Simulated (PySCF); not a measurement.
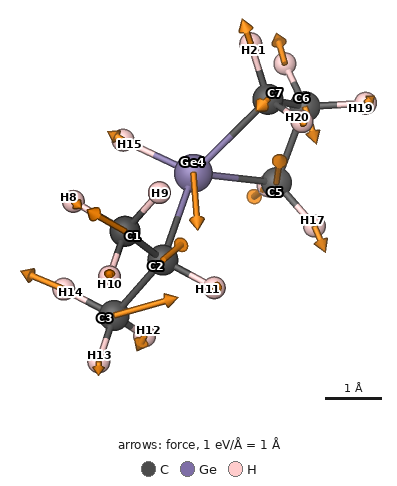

Starting geometry of C6H14Ge with the computed forces as orange arrows. The picture is a ball-and-stick view, seen from a free direction.

The start comes from GFN2-xTB. Its atoms were then displaced at random by about 0.01 Å.

Method: PBE0-D3(BJ)/def2-SVP geometry optimisation, gas phase in PySCF. 

**Is this structure relaxed? If not, where do the atoms go?**

It isn't relaxed: the largest force vector, on an H atom, is 1.46 eV/Å. The final displacements have little in common with the starting forces (cosine between the two patterns 0.19). The largest move after the best rigid fit is that of an H atom, 0.16 Å. By element the largest moves are H 0.16 Å, C 0.13 Å, Ge 0.06 Å. Among the contacts that change: C–Ge 2.059 → 1.969 Å, C–H 1.061 → 1.099 Å, C–C 1.493 → 1.525 Å, C–C 1.526 → 1.549 Å. Among the angles between lasting bonds that change: C–C–H 108.8° → 112.1°, H–C–H 110.0° → 107.5°, C–C–H 109.9° → 112.0°. After 8 geometry steps the energy has fallen by 4.02 kcal/mol. Cost: 2.1 min on 1 thread of INTEL(R) XEON(R) PLATINUM 8581C CPU @ 2.10GHz, with other jobs on the host.

Hardware: one thread of Intel Xeon Platinum 8581C. The machine was shared with other jobs.
